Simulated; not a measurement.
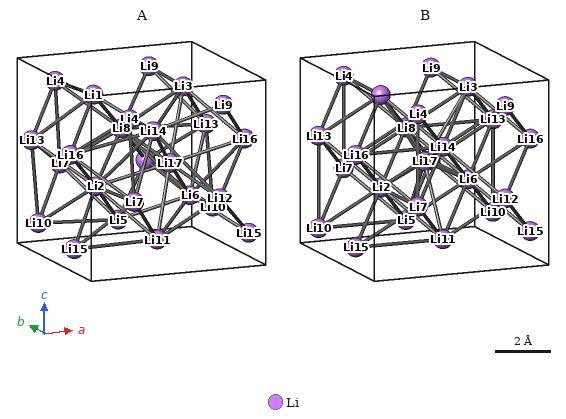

Two geometries of a defect cell of composition Li, drawn at one scale. One is the start of a relaxation, the other its converged end. A ball-and-stick model of the cell of the calculation, reduced to other axes (origin shifted), seen slightly off an axis. Lengths and directions refer to the drawn axes.

Method: DFT r2SCAN, scalar-relativistic, plane waves, PAW. (plane-wave cutoff 500 eV; k-point mesh 4 × 4 × 4; occupations gaussian; smearing width 0.05 eV; no spin polarisation; atoms relaxed in a fixed cell; force threshold 0.03 eV/Å; at most 60 steps)

### Which of the two is the end point?

Structure A is the relaxed one. It is an interstitial Li in bcc Li. The run was meant to prepare an end point of a later path (interstitial hop) calculation, from a guessed geometry; whether the relaxed structure still is that end point isn't judged here. Over 10 accepted moves (12 points after the start) the energy falls by 1.730 eV per cell of the calculation. The largest force component goes from 1.7 to 0.01 eV/Å. 2 steps only repeated the SCF at the same geometry. Li17 moves most: 1.12 Å along [1 −1 0]. The cell doesn't change. Some distances before and after: Li6–Li14 3.022 → 4.787 Å, Li16–Li17 4.003 → 2.900 Å, Li12–Li17 3.984 → 2.908 Å, Li2–Li17 1.935 → 2.862 Å. Bond angles that change, for instance: Li6–Li17–Li14 101.8° → 176.3°, Li3–Li17–Li11 134.0° → 178.7°, Li9–Li14–Li17 141.1° → 98.5°.

Limits of the set-up: the periodic images lie only 7.0 Å apart, so the values are limited by the cell's size.

The r2SCAN relaxation behind this (17 atoms in its input) took 2.6 min of wall time on 4 threads of Intel Xeon Platinum 8488C (Sapphire Rapids), with a peak memory of 1.1 GiB. The command was `dft run input.yaml --threads 4 --pin off --max-ram 10240MiB --backend cpu --events-out ev --progress --plain --runs-dir out`. The host was shared, and the program was a development build.
